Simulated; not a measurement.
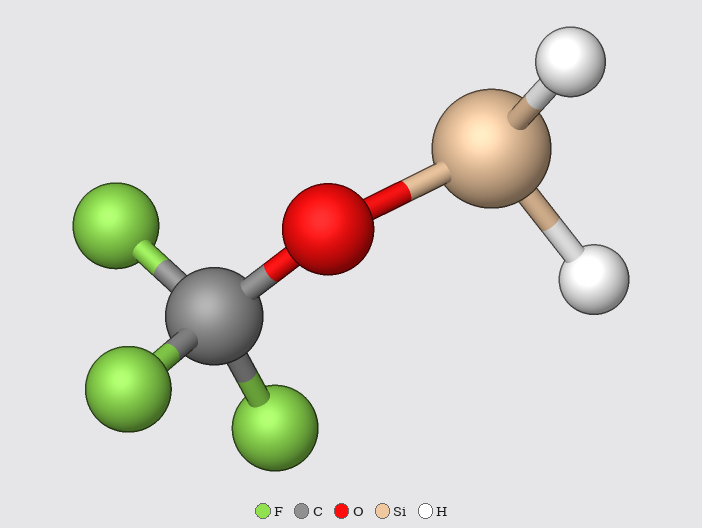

Simulated data, not a measurement (program: the program).

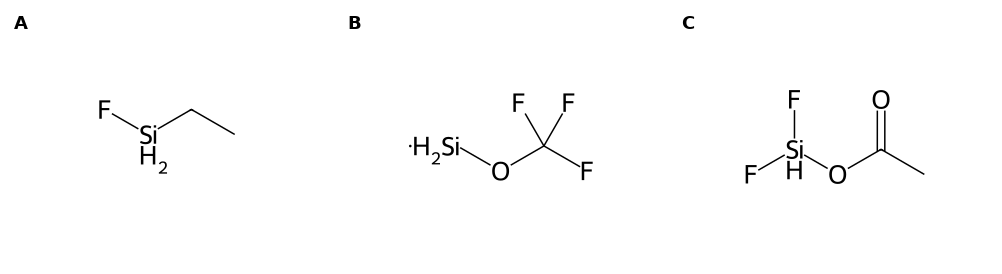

> Which structural formula matches the 3D model?

B, `FC(F)(F)O[SiH2]`.

Run times: 3 timed runs behind this took 19 to 22 s of wall time each, on 2 threads of AMD EPYC 7R13, plus one NVIDIA H100 GPU for one of the runs. Shared hosts and GPUs; development build.
